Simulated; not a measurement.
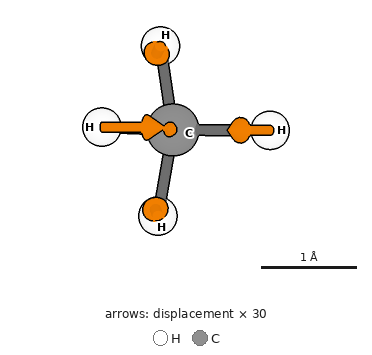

This is a relaxation of CH4. The starting structure is drawn; orange arrows show the displacements, 30 times their true length. The two geometries are superimposed by the best rigid fit.

Style: ball-and-stick. Shown at a tilt.

It is one of the separated reactants of a reaction.

All numbers below come from an electronic-structure code, RKS PBE0-D4/def2-TZVP.

The input:
```yaml
crystal:
  periodic: [false, false, false]
  atoms:
    - {symbol: H, position_ang: [0.962281, -0.038619, 0.575282]}
    - {symbol: C, position_ang: [0.626929, -0.875076, 1.197821]}
    - {symbol: H, position_ang: [1.354827, -1.680026, 1.110671]}
    - {symbol: H, position_ang: [-0.352146, -1.254320, 0.894937]}
    - {symbol: H, position_ang: [0.560146, -0.528494, 2.227991]}
basis:
  gaussian: {orbitals: def2-TZVP}
hamiltonian: {xc: pbe0, dispersion: d4}
relax: {f_tol: 0.005, max_steps: 200}
```

Run as
```bash
dft run in.yaml --threads 2 --pin off --events-out ev --progress --plain --max-ram 4352MiB
```

Question: Describe the change and its energy.

Answer: The largest move after the best rigid fit is that of H1, 0.026 Å. Largest moves by element: H 0.026 Å, C 0.005 Å. Among the contacts that change: H1–C2 1.095 → 1.090 Å. Among the angles between lasting bonds that change: H1–C2–H4 112.4° → 109.5°. The energy falls by 0.20 kcal/mol in 2 geometry steps. The largest force component goes from 0.25 to 0.0014 eV/Å.

Time and hardware: the PBE0-D4/def2-TZVP relaxation behind this (5 atoms in its input) took 1.9 s of wall time on 2 threads of Arm Neoverse N1. The host was shared, so the time is rough. The program was a development build.
